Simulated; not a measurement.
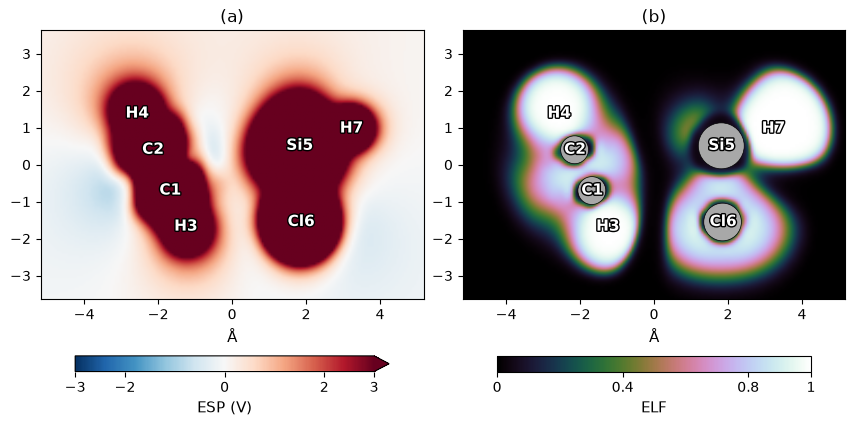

Figure 1: C2H2···ClH3Si (SMILES C#C.[SiH3]Cl). (a) molecular electrostatic potential; (b) electron localisation function on the plane of atoms Cl6, Si5 and H7. Grey discs cover the atomic cores in the ELF map.

Geometry: PBE0-D4/def2-TZVP.

These are results of an electronic-structure code, RKS PBE0-D4/def2-TZVPPD, not measurements.

Input

```
crystal:
  periodic: [false, false, false]
  atoms:
    - {symbol: C, position_ang: [0.753682, -0.045612, -1.884785]}
    - {symbol: C, position_ang: [-0.214667, 0.556636, -2.249921]}
    - {symbol: H, position_ang: [1.609775, -0.581887, -1.547034]}
    - {symbol: H, position_ang: [-1.073365, 1.091900, -2.581301]}
    - {symbol: Si, position_ang: [-0.332974, -0.140249, 1.654101]}
    - {symbol: Cl, position_ang: [1.483426, -1.102101, 1.517127]}
    - {symbol: H, position_ang: [-0.754627, -0.189776, 3.073725]}
    - {symbol: H, position_ang: [-1.310365, -0.850859, 0.801591]}
    - {symbol: H, position_ang: [-0.160884, 1.261948, 1.216597]}
basis:
  gaussian: {orbitals: "def2-TZVPPD.json"}
hamiltonian: {xc: pbe0, dispersion: d4}
output: {orbitals: {seedname: orbitals}}
```

Run with:

```sh
dft run in.yaml --threads 4 --pin off --events-out ev --progress --plain --max-ram 9574MiB
```

### Describe what can be read from this map.

The plane passes through C, H, Si and Cl nuclei.
C1···Si5 (3.70 Å): the ELF dips to about 0 between them; a non-bonded, intermolecular contact.
C–C (1.20 Å): the ELF peaks at about 0.80 between the atoms (a multiple bond).
Si–Cl (2.06 Å): the ELF peaks at about 0.85 between the atoms: a shared but strongly polarised pair.
C–H (1.06 Å): the ELF climbs to about 1 towards the hydrogen, as it does in any bond to H (an ordinary covalent bond to hydrogen).
Si–H (1.48 Å): the ELF climbs to about 1 towards the hydrogen.
The ELF also peaks beside Cl6, away from the bonds: lone-pair regions.
Outside the dense part of the complex the potential is most negative (−0.8 V) near C1.

The PBE0-D4/def2-TZVPPD run behind this (9 atoms in its input) took 4.5 s of wall time on 4 threads of Arm Neoverse V1. The host was shared with other jobs. The program was a development build.
